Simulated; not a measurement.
Single-point calculation of CH₂FGeO

CH₂FGeO, multiplicity 2, computed with PBE0/def2-SVP, UKS, dispersion D4.

The geometry was optimised with r2SCAN/def2-SVP.

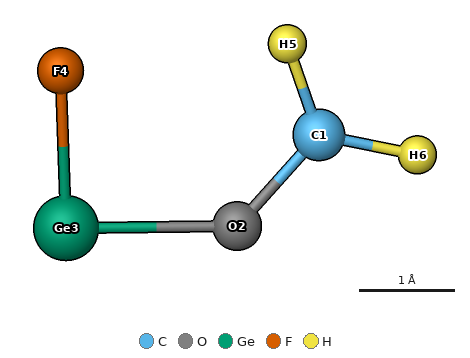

Fig. 1: The input geometry (ball-and-stick view, seen at a tilt; atoms are numbered from 1 in the order of the input). Sticks mark near contacts. Bond lengths as drawn: C–H 1.09 to 1.10 Å, C–O 1.31 Å, F–Ge 1.77 Å and Ge–O 1.84 Å.

Input file:
```yaml
crystal:
  periodic: [false, false, false]
  atoms:
    - symbol: C
      position_ang: [-0.652692, 0.313016, 0.158455]
    - symbol: O
      position_ang: [0.241061, 0.510193, -0.784248]
    - symbol: Ge
      position_ang: [1.562171, -0.614263, -1.400539]
    - symbol: F
      position_ang: [1.144982, -1.931555, -0.289139]
    - symbol: H
      position_ang: [-0.676418, -0.638898, 0.701149]
    - symbol: H
      position_ang: [-1.349604, 1.132207, 0.362223]
basis:
  gaussian:
    orbitals: def2-SVP
total_charge: 0
magnetization:
  spin_polarized: true
  initial_magnetization: 1
hamiltonian:
  xc: pbe0
  dispersion: d4
```

Hardware: 1 thread of Arm Neoverse V1, 24 GiB of memory available, shared host.

Run as:
```bash
dft run input.yaml --threads 1 --pin off --max-ram 3480MiB --events-out events.jsonl --progress --plain --runs-dir runs
```

What the program printed:
```
Functional definition: PBE0
  name "PBE0"
  parameter a = 0.25
  parameter kappa = 0.804
  parameter beta = 0.06672455060314922
  exchange = (1 - a)*pbe_x(kappa = kappa, mu = beta*pi^2/3) + a*exact_x
  correlation = pbe_c(beta = beta)
823 factors; integrals over basis functions are off by at most 1.2e-3 eV
mean field evaluation 1: about -62321.2062 eV, gradient 3.6e1 eV
mean field evaluation 2: about -62304.0032 eV, gradient 7.3e1 eV
mean field evaluation 4: about -62326.4550 eV, gradient 6.6e0 eV
mean field evaluation 8: about -62326.6857 eV, gradient 5.9e-1 eV
mean field evaluation 16: about -62326.6883 eV, gradient 5.3e-4 eV
mean field -62326.68834534 eV, -2290.4635501445 hartree, gradient 5.0e-5 eV, S^2 0.758978; 0 other end points of the search recorded, 0 dependent functions left out
reference -62326.68836774 eV, -2290.4635509676 hartree; 29, 28 occupied and 55, 56 virtual orbitals, 823 factors
Total energy: -62326.78064908 eV, -2290.4669422444 hartree
```

Key numbers:

```tsv
quantity	value
outcome	converged
total energy	−2290.466942 hartree
SCF energy	−2290.463551 hartree
dispersion energy	−0.003391 hartree
basis functions	84
⟨S²⟩	0.759
SCF solution under orbital rotations	stable
wall time	4.5 s
peak memory	0.22 GiB
```
